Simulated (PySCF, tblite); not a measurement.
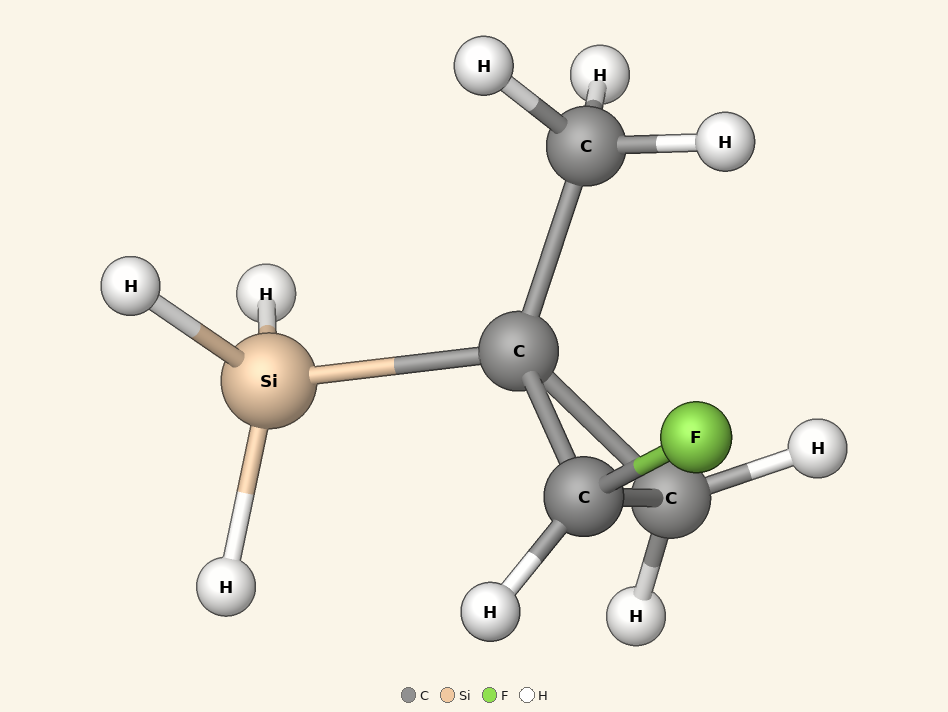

A ball-and-stick model of a molecule. Every bond is drawn as one stick, whatever its order.

The geometry was computed by an optimisation with GFN2-xTB. A GFN2-xTB frequency run at this geometry shows a minimum.

**Give the formula.**

C₄H₉FSi, 15 atoms: 4 carbon, 9 hydrogen, 1 fluorine and 1 silicon.

**Count the bonded pairs by element.**

6 C–H, 4 C–C, 3 Si–H, 1 C–Si, 1 C–F.

**What is its SMILES?**

C[C@@]1([SiH3])C[C@H]1F

More results for the same structure follow; atom numbers are the same in all pictures, views and colours differ.

## Geometry

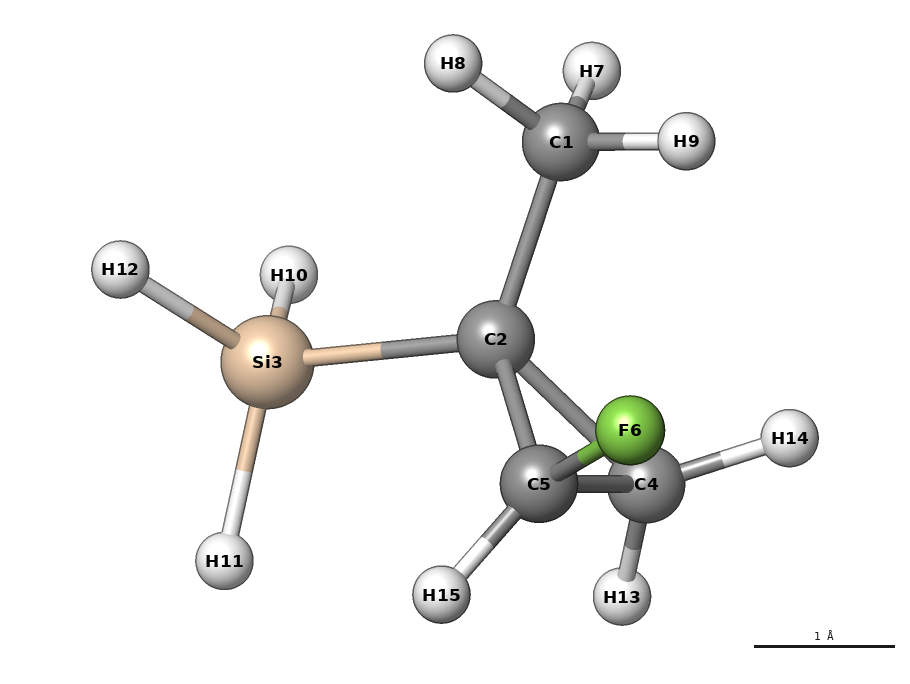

Atoms carry their numbers in the input. A GFN2-xTB frequency run at this geometry shows a minimum.

What are the angles C1–C2–C4, C1–C2–C5, C2–C1–H8, C2–Si3–H10, C2–C4–H13, C2–C4–H14, Si3–C2–C4, Si3–C2–C5, C4–C2–C5, C5–C4–H13, C5–C4–H14, F6–C5–H15?

```json
{"angle": "C1–C2–C4", "degrees": "116.6"}
{"angle": "C1–C2–C5", "degrees": "117.1"}
{"angle": "C2–C1–H8", "degrees": "110.4"}
{"angle": "C2–Si3–H10", "degrees": "108.4"}
{"angle": "C2–C4–H13", "degrees": "119.9"}
{"angle": "C2–C4–H14", "degrees": "117.4"}
{"angle": "Si3–C2–C4", "degrees": "118.6"}
{"angle": "Si3–C2–C5", "degrees": "117.6"}
{"angle": "C4–C2–C5", "degrees": "59.3"}
{"angle": "C5–C4–H13", "degrees": "118.3"}
{"angle": "C5–C4–H14", "degrees": "116.8"}
{"angle": "F6–C5–H15", "degrees": "109.3"}
```

## Electronic properties

A GFN2-xTB frequency run at this geometry shows a minimum. Level of theory: B3LYP/def2-SVPD, gas phase (PySCF 2.14.0). Excitations: vertical, linear response.

**What is the brightest of the 8 lowest singlets?**

7.85 eV.

**What is the HOMO–LUMO gap?**

7.80 eV.

**What is the HOMO energy (Kohn–Sham orbital)?**

−7.66 eV.

**Give the lowest vertical singlet excitation at this level.**

6.88 eV.

## Dipole moment

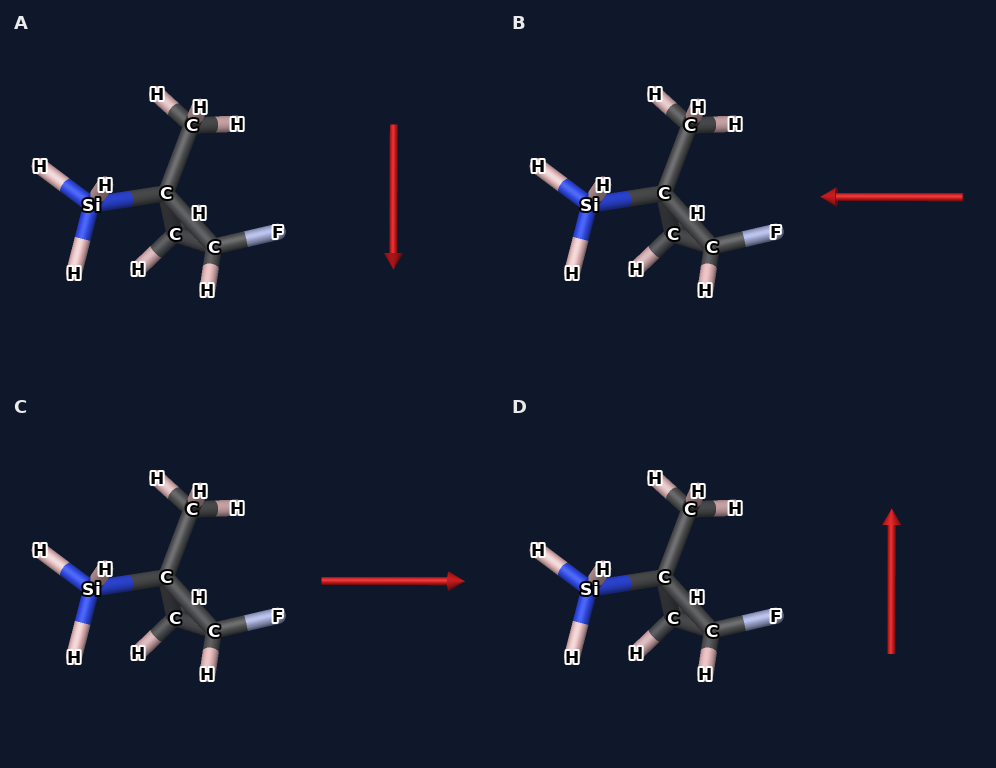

The same molecule four times, each with an arrow. A GFN2-xTB frequency run at this geometry shows a minimum. Properties computed with PBE0/pcSseg-1, gas phase (PySCF 2.14.0).

**Which arrow points along the dipole moment, from the negative to the positive end?**

B. The dipole moment is 1.27 D.

## NMR shielding

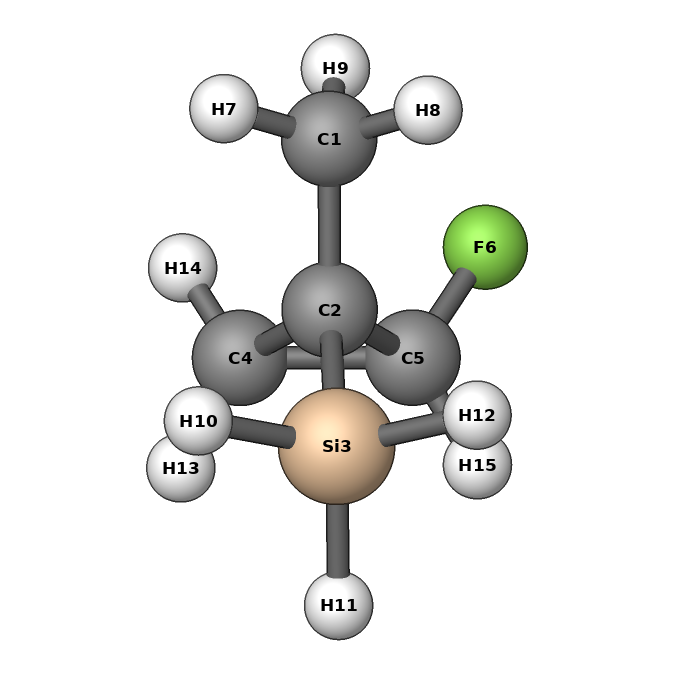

A GFN2-xTB frequency run at this geometry shows a minimum. Properties computed with GIAO PBE0/pcSseg-1 NMR shielding, non-relativistic, gas phase (PySCF 2.14.0). Principal shieldings σ11 ≤ σ22 ≤ σ33, span Ω = σ33 − σ11, skew κ = 3(σiso − σ22)/Ω.

Give the shielding tensors of the Si atoms.

```csv
atom,σ11,σ22,σ33,σiso,Ω,κ
Si3,369.1,384.4,467.0,406.8,98.0,0.69
```

Shieldings and span in ppm.

## Ring current

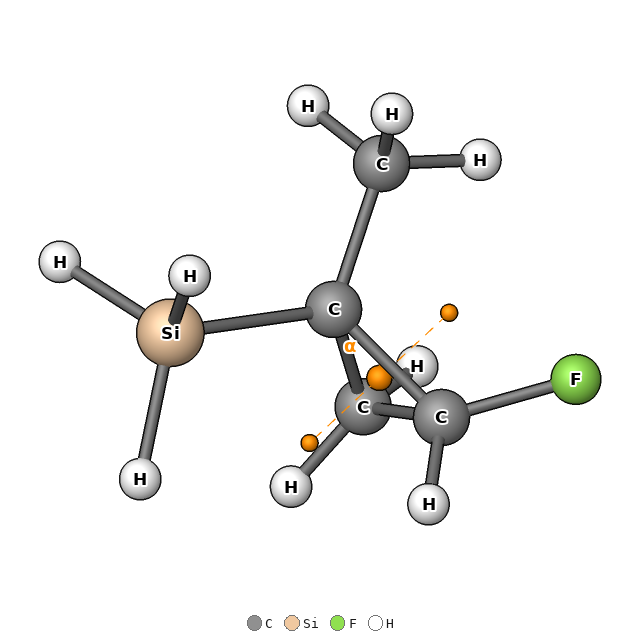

The small points mark where nucleus-independent chemical shifts (NICS) were computed: at the centre of each lettered ring and 1 Å above and below it. A GFN2-xTB frequency run at this geometry shows a minimum. Properties computed with GIAO PBE0/pcSseg-1 NMR shielding, non-relativistic, gas phase (PySCF 2.14.0).

Give NICS(0), NICS(1) and the out-of-plane component NICS(1)zz for each ring (means of the two sides).

```
ring  members  NICS(0)  NICS(1)  NICS(1)zz
   α       C3    −40.0     −8.1      −19.6
```

Values in ppm.

The geometry is semi-empirical. Around Si such bond lengths and angles can be off by a tenth of an ångström or more and by several degrees, and values that hang on the shape move with them.

Wall times with 15 atoms in the input: PBE0/pcSseg-1 NMR shielding in PySCF, 30 s; TDDFT B3LYP/def2-SVPD in PySCF, 57 s. They ran on one thread of Arm Neoverse N1. Each time covers all that its run computed. The hosts were shared with other jobs, which can slow a run.
